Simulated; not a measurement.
**KCoF3 (cubic perovskite) (Pm-3m): Hubbard U and Hund's J by constrained RPA**

Aim: U, U′ and J for the Co d shell of KCoF3 (cubic perovskite) (Pm-3m).

Program: an electronic-structure code. Level of theory: non-magnetic LDA, then constrained RPA, plane waves, PAW. Results are calculated unless marked as measured.

**1. Starting point**

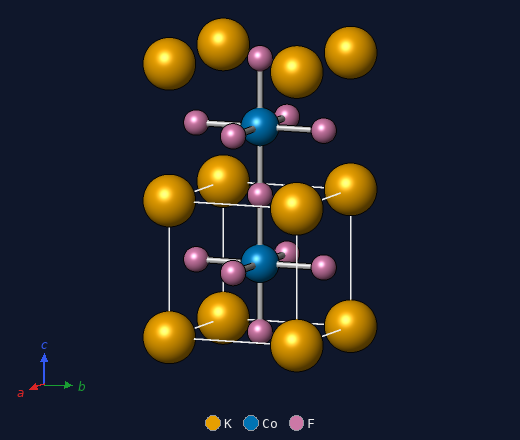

The starting structure, seen slightly off an axis (potassium orange, cobalt blue, fluorine pink). 1×1×2 cells are drawn. Some periodic images of atoms are drawn too.

The structure was relaxed with LDA. The structure type comes from a generator and need not be one that this composition takes. The structure was generated from a model, not taken from a measurement. The runs that relaxed it are not among those shown. The program's search for lower electronic states was switched off, so nothing shows that the state found is the lowest. The default PAW set here is soft_2. Its files were made with PBE.

**2. LDA bands and orbital weights**

This step: DFT, LDA, plane waves, PAW.

input.yaml

```yaml
crystal:
  lattice:
    - [0.0, -3.85522844, 0.0]
    - [0.0, 0.0, 3.85522844]
    - [-3.85522844, 0.0, 0.0]
  atoms:
    - { symbol: K, position: [0.0, 0.0, 0.0] }
    - { symbol: Co, position: [0.5, 0.5, 0.5] }
    - { symbol: F, position: [0.5, 0.5, 0.0] }
    - { symbol: F, position: [0.5, 0.0, 0.5] }
    - { symbol: F, position: [0.0, 0.5, 0.5] }
kpoints:
  mp_grid: { grid: [6, 6, 6] }
  band_path:
    path:
      - [[0.0, 0.0, 0.0], [0.0, 0.5, 0.0], [0.5, 0.5, 0.0], [0.0, 0.0, 0.0], [0.5, 0.5, 0.5], [0.0, 0.5, 0.0]]
      - [[0.5, 0.5, 0.5], [0.5, 0.5, 0.0]]
    npoints: 10
hamiltonian:
  xc: lda
scf:
  occupations: { method: gaussian, width: 0.08 }
  n_extra_bands: 19
  max_iter: 150
  lower_state_search: "off"
output:
  eigenvalues: true
  forces: true
  stress: true
  fatbands: true
  write_density: true
  write_potential: true
  elf: true
  volumetric_format: npy
```

Started as:

```console
$ dft run input.yaml --threads 4 --pin off --max-ram 9216MiB --backend cpu --events-out ev --progress --plain --runs-dir out
```

Numbers of over 12 decimals in the logs are rounded to 6 here.

Output:

```text
scf.n_extra_bands = 19 over 24 filled bands (N_el = 47.0): the run solves 43 bands
Engine: dft, aarch64-unknown-linux-gnu
Pseudopotentials: kind: paw
Pseudopotential: K, paw, valence charge 9, recommended cutoff 420 eV (normal), K.paw
Pseudopotential: Co, paw, valence charge 17, recommended cutoff 420 eV (normal), Co.paw
Pseudopotential: F, paw, valence charge 7, recommended cutoff 420 eV (normal), F.paw
Functional definition: SPW92
  exchange = slater_x
  correlation = pw_c
Crystal: 5 atoms, lattice volume = 57.299 Å³
Basis set: ecut = 420 eV, 1141 PW (Γ)
Bands: 43, of which v1, the nominal top of the filled ones, is band 24 counted from 1 (23 counted from 0)
Symmetry: 48 space group operations
Space group: Pm-3m (ITA 221), of the structure as read, at distance tolerance 3.9e-5 Å
k-points: 20 of 216
Non-local potential: K, projectors of the file, l = 0: 3, l = 1: 2, l = 2: 2
Non-local potential: Co, projectors of the file, l = 0: 3, l = 1: 2, l = 2: 3, l = 3: 1
Non-local potential: F, projectors of the file, l = 0: 2, l = 1: 2, l = 2: 1
PAW form: soft (Blöchl's): semilocal exchange-correlation on the pseudo side does not see the compensation charge
PAW frozen core: K, regenerated for the run's functional, and the local potential with it (the file was generated under x = pbe(κ = 0.804, μ = 0.219515), c = pbe(β = 0.066725))
PAW frozen core: Co, regenerated for the run's functional, and the local potential with it (the file was generated under x = pbe(κ = 0.804, μ = 0.219515), c = pbe(β = 0.066725))
PAW frozen core: F, regenerated for the run's functional, and the local potential with it (the file was generated under x = pbe(κ = 0.804, μ = 0.219515), c = pbe(β = 0.066725))
PAW one-centre angular grid: K, 110 points (default); XC on 64 Gauss nodes
PAW one-centre angular grid: Co, 590 points (default); XC on 64 Gauss nodes
PAW one-centre angular grid: F, 110 points (default); XC on 64 Gauss nodes
Initial density: superposition of atomic densities (neutral atoms: chi_scale 0, normalization atom), corrected by the library's trained network
Initial wavefunctions: pseudopotential atomic-orbital guess
Functional: x = slater, c = lda
SCF iter   1: F=—  HF=-8942.308108 eV  |F-HF|=—  |Δ(HF+E_count)|=         —  Δρ=2.29e-2  dr2=1.87e-1  ethr=1.77e-3  ⟨swp⟩=5.6  Hψ=3828  notcnv=0  defer=146
preconditioner: auto → LDOS  [metal: Δε(μ)=0.029 eV  Ē_g=22.591 eV  σ=0.080 eV  W_gap=0.20  n_scr=18 (ndim 8)  ℏωp=30.6 eV  f_vac=0.045  D(μ)=5.01/eV (n_scr^D=56)  β→1.0]
SCF iter   2: F=—  HF=-8942.334625 eV  |F-HF|=—  |Δ(HF+E_count)|=   2.65e-2  Δρ=2.93e-2  dr2=2.42e-1  ethr=3.98e-4  ⟨swp⟩=2.5  Hψ=1651  notcnv=0  defer=241
SCF iter   3: F=—  HF=-8942.247591 eV  |F-HF|=—  |Δ(HF+E_count)|=   8.70e-2  Δρ=3.72e-3  dr2=3.90e-3  ethr=3.98e-4  ⟨swp⟩=2.2  Hψ=1110  notcnv=0  defer=241
SCF iter   4: F=—  HF=-8942.246468 eV  |F-HF|=—  |Δ(HF+E_count)|=   1.12e-3  Δρ=9.56e-4  dr2=4.56e-4  ethr=8.30e-6  ⟨swp⟩=2.0  Hψ=1082  notcnv=0  defer=241
SCF iter   5: F=—  HF=-8942.246393 eV  |F-HF|=—  |Δ(HF+E_count)|=   7.58e-5  Δρ=6.27e-4  dr2=1.82e-4  ethr=9.71e-7  ⟨swp⟩=1.1  Hψ=622  notcnv=0  defer=241
SCF iter   6: F=—  HF=-8942.246356 eV  |F-HF|=—  |Δ(HF+E_count)|=   3.65e-5  Δρ=1.40e-4  dr2=9.00e-6  ethr=3.87e-7  ⟨swp⟩=2.0  Hψ=696  notcnv=0  defer=241
SCF iter   7: F=—  HF=-8942.246347 eV  |F-HF|=—  |Δ(HF+E_count)|=   9.28e-6  Δρ=6.34e-5  dr2=1.22e-6  ethr=1.91e-8  ⟨swp⟩=2.2  Hψ=964  notcnv=0  defer=240
SCF iter   8: F=-8942.246347 eV  HF=-8942.246347 eV  |F-HF|=1.70e-8  |Δ(HF+E_count)|=   2.42e-7  Δρ=8.43e-6  dr2=1.96e-8  ethr=2.13e-10  ⟨swp⟩=13.2  Hψ=6513  notcnv=0
SCF 1 converged in 8 iterations: F = -8942.246347 eV  dr2 = 1.96e-8
  greatest PAW one-centre occupation: 1.003 electrons in one spin orbital (limit 2), on the Co atom at site 1 (counted from 0), in its partial waves of l = 1
NSCF: frozen V_eff on 62 k-points
SCF converged after 8 iterations
Free energy (F): -8942.246347 eV
Harris-Foulkes:  -8942.246347 eV  (|F-HF|=1.70e-8)
Internal energy: -8942.229393 eV  (E = F + TS)
E sigma→0 (E₀):  -8942.237870 eV
Entropy (-TS):   -0.016954 eV (-3.391 meV/atom)
Fermi energy:    8.929829 eV
--- Per-component energies (eV) ---
  E_band       = -511.875697
  E_kinetic    = 1319.673252
  E_local      = -6121.786706  (includes V_loc(G=0)·N_el)
  E_nonlocal   = 714.688968
  E_hartree    = 2484.812249
  E_xc         = -522.678337
  E_vxc        = -668.568749  (∫ρ·V_xc dr)
  E_paw        = -2761.225892  (= ΣΔE_a)
  E_vpaw       = -725.510264  (= ΣTr[D̂ρ^β])
  E_aug_tail   = 0.005852  (compensation charges beyond the density's cutoff)
  E_ewald      = -4056.734285
  E_core_change = 1.015506  (= ΣΔE_core)
  E_smearing   = -0.016954  (= −TS)
  E_closure    = -0.000000  (closes the sum)
  Σ components = -8942.246347   (vs F -8942.246347, Δ=0.00e0)
--- Forces (eV/Å), atoms counted from 1 ---
  atom   1  K      0.00000000    -0.00000000    -0.00000000
  atom   2  Co    -0.00000000     0.00000000     0.00000000
  atom   3  F     -0.00000000    -0.00000000     0.00000000
  atom   4  F     -0.00000000     0.00000000     0.00000000
  atom   5  F     -0.00000000     0.00000000    -0.00000000
  max |Σ_I F_I| component: 1.87e-28 eV/Å
--- Stress (GPa, compression-positive) ---
        0.071711      -0.000000       0.000000
        0.000000       0.071711      -0.000000
        0.000000       0.000000       0.071711
  P = ⅓ Tr σ = 0.0717 GPa (0.717 kbar)
--- Band table (eV; the first three rows and the last of 20) ---
  k-point 0: bands = [... 20 lower, 7.7983, 7.7983, 7.7983, 8.3642, 8.3642, 12.1957, 14.6910, 14.6910, ... 15 higher]
  k-point 1: bands = [... 20 lower, 7.8074, 7.9965, 7.9965, 8.3654, 8.7342, 12.7288, 14.9641, 15.0461, ... 15 higher]
  k-point 2: bands = [... 20 lower, 7.8257, 8.3629, 8.3629, 8.3676, 9.2852, 14.0357, 15.5390, 15.7527, ... 15 higher]
  k-point 19: bands = [... 20 lower, 8.9267, 8.9267, 8.9267, 10.7248, 10.7248, 15.2837, 15.2837, 15.2837, ... 15 higher]
```

Run time: 3.4 s. Hardware: 4 threads of Arm Neoverse V1, shared host; peak memory 0.38 GiB; 11 s of CPU time.

Numbers from this step:

| Property | Result |
| --- | --- |
| pressure | 0.07171 GPa |

Electronic bands along the path, in eV, zero at the Fermi level:

```
    point  band 21  band 22  band 23  band 24  band 25  band 26  band 27  band 28
        Γ    -1.13    -1.13    -1.13    -0.57    -0.57     3.27     5.76     5.76
        X    -1.09    -0.56    -0.39    -0.39     0.57     6.18     6.83     6.92
        M    -0.39    -0.39    -0.10    -0.03     1.79     6.99     7.71     8.97
        Γ    -1.13    -1.13    -1.13    -0.57    -0.57     3.27     5.76     5.76
        R     0.00     0.00     0.00     1.79     1.79     6.35     6.35     6.35
        X    -1.09    -0.56    -0.39    -0.39     0.57     6.18     6.83     6.92
jump to R     0.00     0.00     0.00     1.79     1.79     6.35     6.35     6.35
        M    -0.39    -0.39    -0.10    -0.03     1.79     6.99     7.71     8.97
```

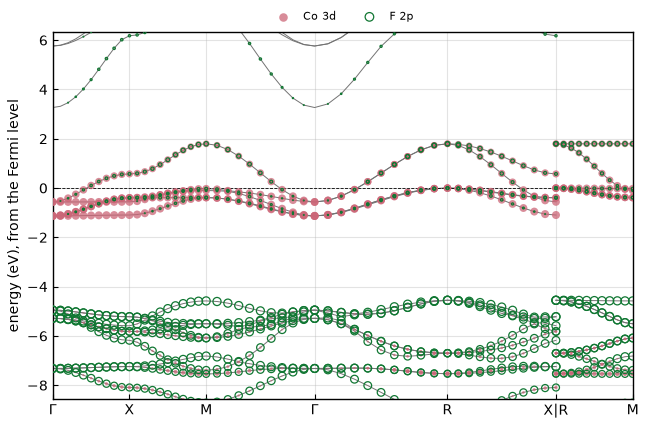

Electronic bands along the path; dots are coloured as in the legend, and their area grows with the weight.

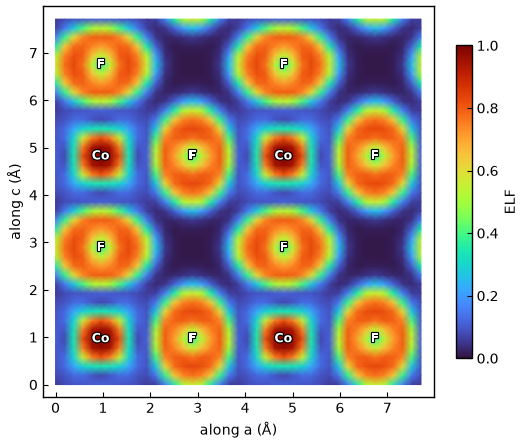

ELF in the ac plane at fractional y = 0.500, with atoms of Co and F within 0.2 Å of it. It is the smooth field of the valence electrons, not physical close to the nuclei. The map starts off the cell's origin, so that atoms lie inside it.

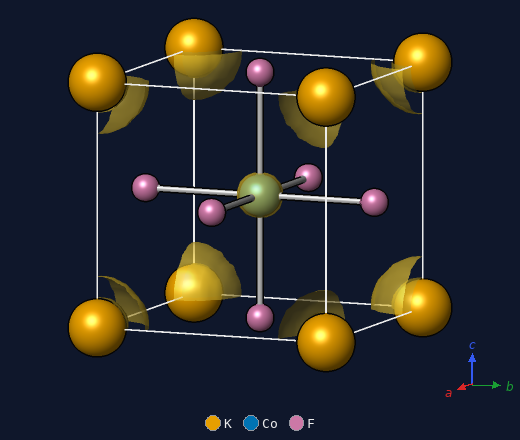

Surface of ELF = 0.85.

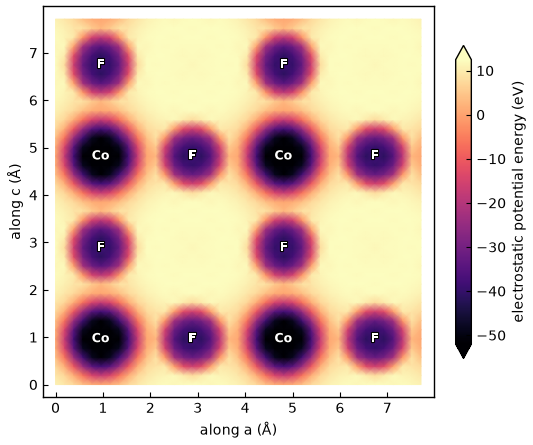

Electrostatic potential energy in the ac plane at fractional y = 0.500, with atoms of Co and F within 0.2 Å of it. With pseudopotentials it is smooth inside the atoms' cores, unlike the true potential. The map starts off the cell's origin, so that atoms lie inside it.

**3. Constrained RPA: Co d, bands v4 to c1, 4×4×4 mesh, medium accuracy**

Constrained RPA screens the interaction with every transition except those inside the target bands, which a later many-body model would treat itself.

This step: constrained RPA on LDA, plane waves, PAW.

input.yaml, the sections that differ from step 2:

```yaml
kpoints:
  mp_grid: { grid: [6, 6, 6] }
output:
  crpa:
    kmesh: [4, 4, 4]
    target_bands: [v4, c1]
    projections: [{ species: Co, l: d, shell: 3 }]
  local_orbitals:
    kmesh: [8, 8, 8]
    orbitals: [{ species: Co, l: d, shell: 3 }]
    window: { bands: [v4, c1] }
    seedname: lo
# crystal, hamiltonian, scf: as in step 2
```

Output:

```text
[...]
Crystal: 5 atoms, lattice volume = 57.299 Å³
Basis set: ecut = 420 eV, 1141 PW (Γ)
Bands: 43, of which v1, the nominal top of the filled ones, is band 24 counted from 1 (23 counted from 0)
Symmetry: 48 space group operations
[...]
k-points: 20 of 216
[...]
SCF iter   1: F=—  HF=-8942.308104 eV  |F-HF|=—  |Δ(HF+E_count)|=         —  Δρ=2.29e-2  dr2=1.87e-1  ethr=1.77e-3  ⟨swp⟩=5.6  Hψ=3828  notcnv=0  defer=147
[...]
SCF iter   8: F=-8942.246347 eV  HF=-8942.246347 eV  |F-HF|=1.73e-8  |Δ(HF+E_count)|=   2.42e-7  Δρ=8.49e-6  dr2=1.98e-8  ethr=2.13e-10  ⟨swp⟩=8.4  Hψ=4375  notcnv=0
SCF 1 converged in 8 iterations: F = -8942.246347 eV  dr2 = 1.98e-8
[...]
NSCF: frozen V_eff on 38 k-points
[...]
cRPA screening: q 1/64
cRPA screening: q 2/64
cRPA screening: q 8/64 (q-point 3)
cRPA screening: q 11/64 (q-point 6)
cRPA screening: q 23/64 (q-point 7)
cRPA screening: q 35/64 (q-point 11)
cRPA screening: q 38/64 (q-point 22)
cRPA screening: q 46/64 (q-point 23)
cRPA screening: q 58/64 (q-point 27)
cRPA screening: q 64/64 (q-point 43)
SCF converged after 8 iterations
Free energy (F): -8942.246347 eV
[...]
Internal energy: -8942.229393 eV  (E = F + TS)
E sigma→0 (E₀):  -8942.237870 eV
Entropy (-TS):   -0.016954 eV (-3.391 meV/atom)
Fermi energy:    8.929829 eV
[...]
--- Band table (eV; the first three rows and the last of 20) ---
  k-point 0: bands = [... 20 lower, 7.7983, 7.7983, 7.7983, 8.3642, 8.3642, 12.1957, 14.6910, 14.6910, ... 15 higher]
  k-point 1: bands = [... 20 lower, 7.8074, 7.9965, 7.9965, 8.3654, 8.7342, 12.7288, 14.9641, 15.0461, ... 15 higher]
  k-point 2: bands = [... 20 lower, 7.8257, 8.3629, 8.3629, 8.3676, 9.2852, 14.0357, 15.5390, 15.7527, ... 15 higher]
  k-point 19: bands = [... 20 lower, 8.9267, 8.9267, 8.9267, 10.7248, 10.7248, 15.2837, 15.2837, 15.2837, ... 15 higher]
--- cRPA (band scheme, projected local orbitals): target bands 21..25 (1-based), 5 Wannier function(s), 4×4×4 mesh, 50 bands' worth read of 55 solved, ecut_chi 136.0 eV, v(q+G=0) probe_charge, pair densities all_electron ---
  bands read: the sum over 50 bands ends inside a degenerate multiplet in 1 slot, whose members it reads at an even weight; the widest, k=42: bands 49 to 51 (counted from 1) at 2/3 each
  χ-basis size per q: N_G = 196..216
  window electrons = 7.0000, filled by tetrahedron_uncorrected; constrained ε̄⁻¹(q = 0, 0) head = 0.407944; min gauge Gram eig = 0.7069
  Kanamori averages over each shell's own Wannier functions (sites counted from 0, functions from 1):
    Site 1, 3D, 5 of 5 d orbitals (Wannier functions 1, 2, 3, 4, 5; wannier90's mr 1, 2, 3, 4, 5):
      screened: U = 7.7420 eV, U' = 6.4869 eV, J = 0.6332 eV
      screened d-shell averages: U_bar = F0 = 6.7379 eV, J_bar = 0.8843 eV
      screened, to within: U = 2.3e-2 eV, U' = 2.3e-2 eV, J = 1.0e-3 eV
      screened d-shell averages, to within: U_bar = 2.1e-2 eV, J_bar = 1.4e-3 eV
      bare: V = 22.5828 eV, V' = 21.0193 eV, J = 0.7617 eV
      bare d-shell averages: V_bar = F0 = 21.3320 eV, J_bar = 1.0744 eV
  Hermiticity witness max|P − P†| over intra, direct and exchange elements: 8.88e-15 eV (screened), 3.55e-15 eV (bare)
  Reality witness max|Im| over intra, direct and exchange elements: 1.14e-18 eV (screened), 6.55e-18 eV (bare)
```

It took 69 s on 4 threads; peak memory 0.55 GiB.

Numbers from this step:

- U: 7.742 eV
- U prime (inter-orbital): 6.487 eV
- J: 0.6332 eV
- bare V: 22.58 eV
- bare J: 0.7617 eV
- stated bound on U: 0.02248 eV
- U over bare V: 0.3428
- electrons in the window: 7.000
- head of the constrained inverse dielectric matrix: 0.4079
- least eigenvalue of the projection's overlap: 0.7069
- target functions: 5
- bands in the sums: 50
- r.m.s. miss of the model bands: 5.79e-5 eV
- width of the target bands: 2.927 eV
- weight of the projected orbitals in the window: 0.8777

On the Co d shell, screening brings the on-site interaction from 22.6 eV down to U = 7.74 eV.

Kanamori averages over each shell's functions. Crpa shells, by row:

```
site  element  shell  orbitals  U (eV)  U' (eV)  J (eV)  bare V (eV)  bare V' (eV)  bare J (eV)  bound on U (eV)
   2       Co     3D         5   7.742    6.487  0.6332        22.58         21.02       0.7617          0.02248
```

Density-density elements U_iijj, eV. U matrix, by row:

```
   orbital  Co2 dz2  Co2 dxz  Co2 dyz  Co2 dx2-y2  Co2 dxy
   Co2 dz2    7.582    6.705    6.705       6.099     6.21
   Co2 dxz    6.705    7.848     6.51       6.375     6.51
   Co2 dyz    6.705     6.51    7.848       6.375     6.51
Co2 dx2-y2    6.099    6.375    6.375       7.582     6.87
   Co2 dxy     6.21     6.51     6.51        6.87    7.848
```

Exchange elements U_ijji, eV. J matrix, by row:

```
   orbital  Co2 dz2  Co2 dxz  Co2 dyz  Co2 dx2-y2  Co2 dxy
   Co2 dz2        -    0.504    0.504       0.742    0.764
   Co2 dxz    0.504        -    0.683       0.677    0.683
   Co2 dyz    0.504    0.683        -       0.677    0.683
Co2 dx2-y2    0.742    0.677    0.677           -    0.417
   Co2 dxy    0.764    0.683    0.683       0.417        -
```

Projected local orbitals of the target window. The electronic bands at the labelled points (eV, zero at the Fermi level; # counts the bands kept):

```
    point     #1     #2     #3     #4     #5
        Γ  -1.13  -1.13  -1.13  -0.57  -0.57
        X  -1.09  -0.56  -0.39  -0.39   0.57
        M  -0.39  -0.39  -0.10  -0.03   1.79
        Γ  -1.13  -1.13  -1.13  -0.57  -0.57
        R   0.00   0.00   0.00   1.79   1.79
        X  -1.09  -0.56  -0.39  -0.39   0.57
jump to R   0.00   0.00   0.00   1.79   1.79
        M  -0.39  -0.39  -0.10  -0.03   1.79
```

The same for Kohn-Sham, solved directly:

```
point     #1     #2     #3     #4     #5
    Γ  -1.13  -1.13  -1.13  -0.57  -0.57
    X  -1.09  -0.56  -0.39  -0.39   0.57
    M  -0.39  -0.39  -0.10  -0.03   1.79
    Γ  -1.13  -1.13  -1.13  -0.57  -0.57
    R   0.00   0.00   0.00   1.79   1.79
    X  -1.09  -0.56  -0.39  -0.39   0.57
    R   0.00   0.00   0.00   1.79   1.79
    M  -0.39  -0.39  -0.10  -0.03   1.79
```

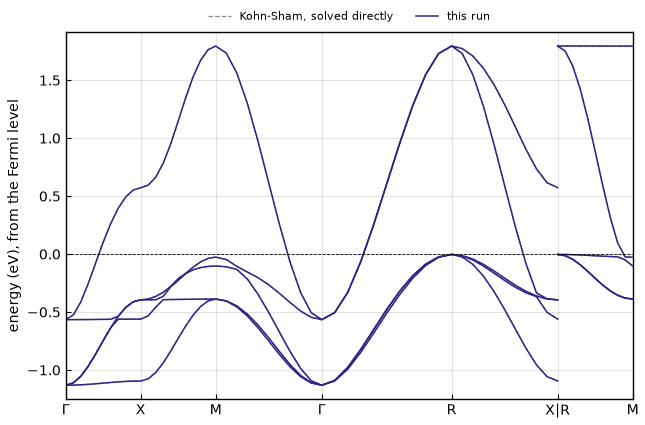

Electronic bands along the path; dashed: Kohn-Sham, solved directly.

Onsite levels, by row:

```
   orbital  level less Fermi level (eV)
   Co2 dz2                        0.535
   Co2 dxz                      -0.4797
   Co2 dyz                      -0.4797
Co2 dx2-y2                        0.535
   Co2 dxy                      -0.4797
```

Largest distinct elements between sites. Hoppings, by row:

```
      from          to     cell  distance (Å)   t (eV)
   Co2 dz2     Co2 dz2    0 1 0         3.855  -0.3878
Co2 dx2-y2  Co2 dx2-y2    0 0 1         3.855  -0.2915
Co2 dx2-y2     Co2 dz2   0 0 -1         3.855   0.1669
   Co2 dxy     Co2 dxy    1 0 0         3.855  -0.1334
   Co2 dz2     Co2 dz2   -1 0 0         3.855  -0.0988
Co2 dx2-y2  Co2 dx2-y2   -1 0 1         5.452   0.0359
   Co2 dz2     Co2 dz2   0 -1 1         5.452   0.0237
   Co2 dyz     Co2 dyz  -1 -1 0         5.452  -0.0215
   Co2 dz2     Co2 dz2   0 -2 0          7.71  -0.0214
Co2 dx2-y2  Co2 dx2-y2   -2 0 0          7.71  -0.0161
   Co2 dxy     Co2 dz2    1 0 1         5.452  -0.0131
   Co2 dyz  Co2 dx2-y2    1 1 0         5.452   0.0113
```

(Continued in part 2 of 2.)

[Paths, hosts, dates, memory and timing lines, banners, echoed tables and standing remarks are left out of the program output.]

[Logs are printed without paths, hosts, clocks, repeated set-up lines and the standing remarks that a program may print on its own settings, such as how far it seeks lower states.]

[Runs of the session that timed out or met a known fault of the program may be left out.]

[Hosts, paths, dates, database ids (printed as entryN), source tags and the programs' standing remarks are cut or masked in the printed files.]
